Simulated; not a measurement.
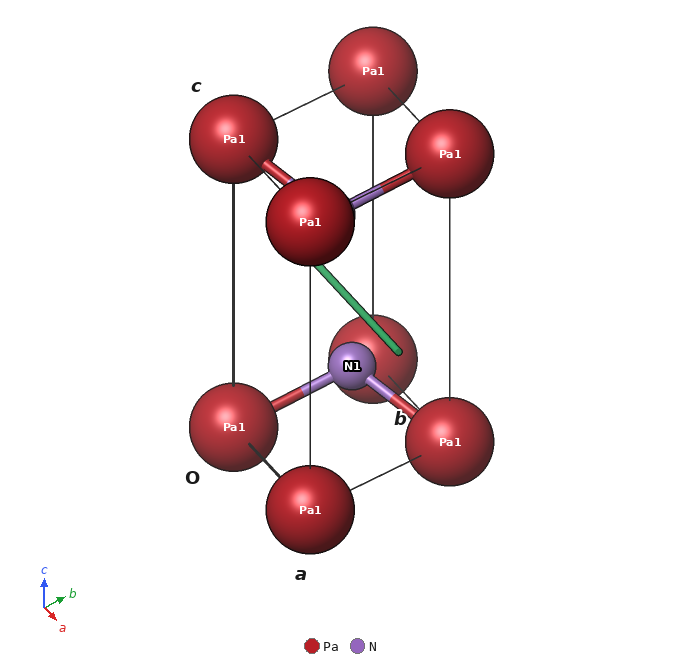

For PaN₂, the end point of a relaxation at fixed volume with DFT LDA, scalar-relativistic, plane waves, PAW; the starting structure was generated, so it need not be a known form of this composition: the coloured rod is the axis of a symmetry operation of the crystal. All values are computed from the atomic coordinates in the standard setting (tolerance 0.002 Å).

a = 3.617 Å, b = 3.617 Å, c = 5.192 Å, α = 90.00°, β = 90.00°, γ = 120.00°.

```
atom       x       y       z
 Pa1  0.0000  0.0000  0.0000
  N1  0.3333  0.6667  0.1503
  N2  0.6667  0.3333  0.8497
```

Take the operation x, y, z → x−y+1, −y+1, −z+1.

Question: What kind of operation is it, and where does it lie?

Answer: It is a 2₁ screw rotation with translation (1/2, 0, 0), about the line along [1 0 0] through (1/2, 1/2, 1/2).

Question: Onto which atom does it carry each atom (up to whole multiples of a, b and c)?

Answer: Pa1 → Pa1, N1 → N2, N2 → N1.

Question: What is the crystal's space group?

Answer: No. 164, P-3m1.

The LDA fixed-volume relaxation behind this (3 atoms in its input) needed 33 s on 4 threads (processor not recorded). The program was a development build.
